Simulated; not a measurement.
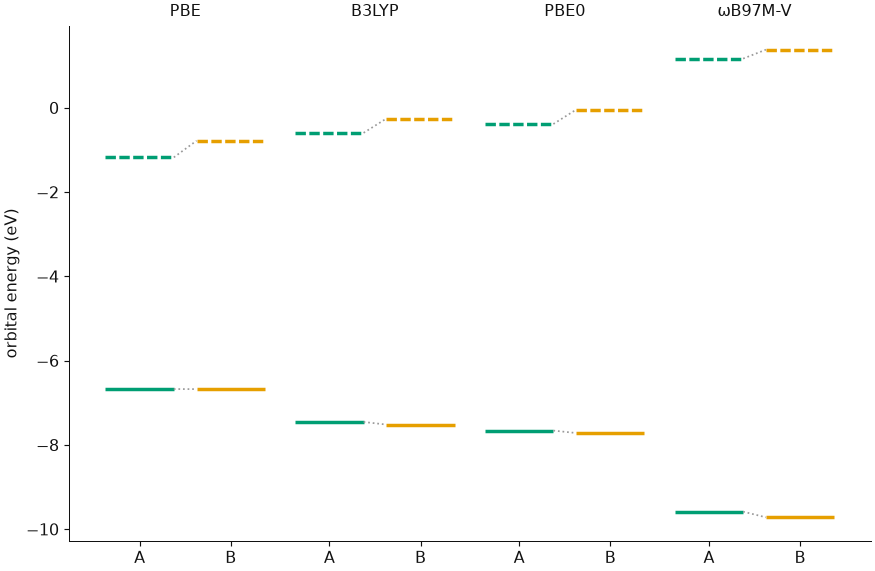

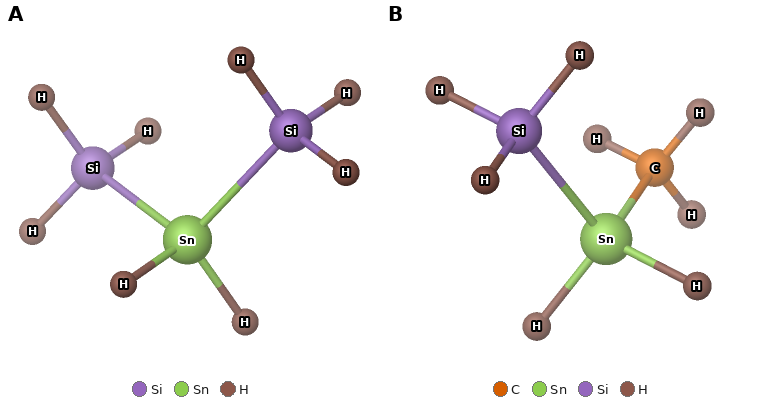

One change: A, SnSi₂H₈ (SMILES [SiH3][SnH2][SiH3]), becomes B, CH₈SiSn (SMILES [CH3][SnH2][SiH3]). SiH₃ on Sn is replaced by CH₃. HOMO (solid) and LUMO (dashed) computed in def2-TZVPP at PBE0-D4/def2-TZVP geometries, both minima by their frequencies, gas phase. Empty levels above zero depend strongly on the basis.

What does the change do to HOMO and LUMO?

PBE: the HOMO hardly moves, the LUMO rises by 0.40 eV, and the separation goes from 5.50 to 5.89 eV. B3LYP: the HOMO falls by 0.06 eV, the LUMO rises by 0.34 eV, and the separation goes from 6.86 to 7.26 eV. PBE0: the HOMO falls by 0.06 eV, the LUMO rises by 0.34 eV, and the separation goes from 7.28 to 7.67 eV. ωB97M-V: the HOMO falls by 0.13 eV, the LUMO rises by 0.21 eV, and the separation goes from 10.75 to 11.10 eV.

Do the functionals agree on the effect?

They agree on the direction for both levels; the HOMO shift lies between −0.13 and 0.00 eV and the LUMO shift between 0.21 and 0.40 eV, while the separations themselves differ by up to 5.3 eV between functionals.

Caveats: core potentials past krypton; spin-orbit coupling is left out, and with Sn it can shift these values.
